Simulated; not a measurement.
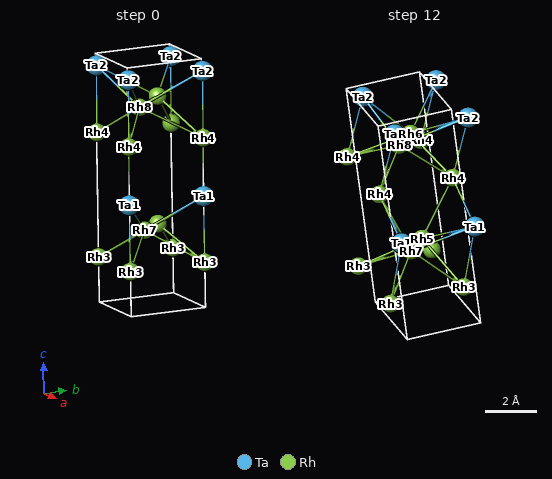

The structure of a crystal of TaRh$_{3}$ (a generated structure, set up in P1) (coarse preliminary run) before (left) and after (right) a relaxation, at one scale.

The picture is a ball-and-stick view of the cell of the calculation, seen slightly off an axis.

Level of theory: DFT PBE, scalar-relativistic, plane waves, PAW.

The input:
```yaml
crystal:
  lattice:
    - [4.3433294033, 0.0476370915, -0.1213546356]
    - [-2.1304097702, 3.7063848272, 0.0264506636]
    - [-0.2802652335, -0.0912739137, 9.9312231079]
  atoms:
    - { symbol: Ta, position: [-0.0126918951, 0.0034233053, 0.4465648645] }
    - { symbol: Ta, position: [0.0099465017, 0.0091004848, 0.9513842941] }
    - { symbol: Rh, position: [1.0071720881, -0.0037699113, 0.1817821352] }
    - { symbol: Rh, position: [1.0006618469, 0.0045169374, 0.6819135634] }
    - { symbol: Rh, position: [0.3406931367, 0.6589851209, 0.3105668019] }
    - { symbol: Rh, position: [0.3476358402, 0.6803158581, 0.8232065473] }
    - { symbol: Rh, position: [0.6479738409, 0.3456588031, 0.3137822222] }
    - { symbol: Rh, position: [0.6586086405, 0.3017694017, 0.8104691412] }
basis:
  ecutwfc: 420
kpoints:
  mp_grid: { grid: [6, 6, 2] }
hamiltonian:
  xc: pbe
scf:
  occupations: { method: gaussian, width: 0.2 }
  lower_state_search: "off"
output:
  forces: true
  stress: true
  eigenvalues: true
relax:
  adjacent_minimum: "off"
  f_tol: 0.025
  max_steps: 60
  cell: { stress_tol: 0.25 }
```

Command:
```bash
dft run input.yaml --threads 1 --pin off --max-ram 2560MiB --backend cpu --events-out ev --progress --plain --runs-dir out
```

> What changed between the two?

The run was cut off at its time limit before the relaxation converged, so the last structure is only a point on the way. The energy falls by 605 meV per atom in 12 geometry steps. The largest force component goes from 3 to 0.34 eV/Å. Pressure: −3.99 GPa at the start and −0.20 GPa at the end. Ta2 moves most relative to the cell: 0.83 Å in a general direction near [3 1 1]. By element the largest moves are Ta 0.83 Å, Rh 0.80 Å. The volume changes by −21.5 %, with a 4.345 → 4.540 Å (+4.5 %), b 4.275 → 4.292 Å (+0.4 %), c 9.936 → 8.654 Å (−12.9 %), α 89.3° → 80.8°, β 93.2° → 119.1°, γ 119.3° → 120.4°. Some distances before and after: Ta2–Rh3 4.810 → 2.615 Å, Ta1–Rh4 4.866 → 2.672 Å, Ta2–Rh3 (another image) 4.803 → 3.035 Å, Ta2–Rh7 4.222 → 2.577 Å. New bonds form: Rh3–Rh6 (4.23 → 2.67 Å), Rh4–Rh5 (4.34 → 2.79 Å), Ta1–Rh4 (4.87 → 2.67 Å), Ta1–Rh6 (4.44 → 2.86 Å). The space group stays P1 (No. 1).

Cost: the PBE cell relaxation behind this (8 atoms in its input) was stopped at its time limit after 9.8 min of wall time on one thread of Intel Xeon at 2.7 GHz, with a peak memory of 0.65 GiB. The host was shared, so the time is rough. The program was a development build.
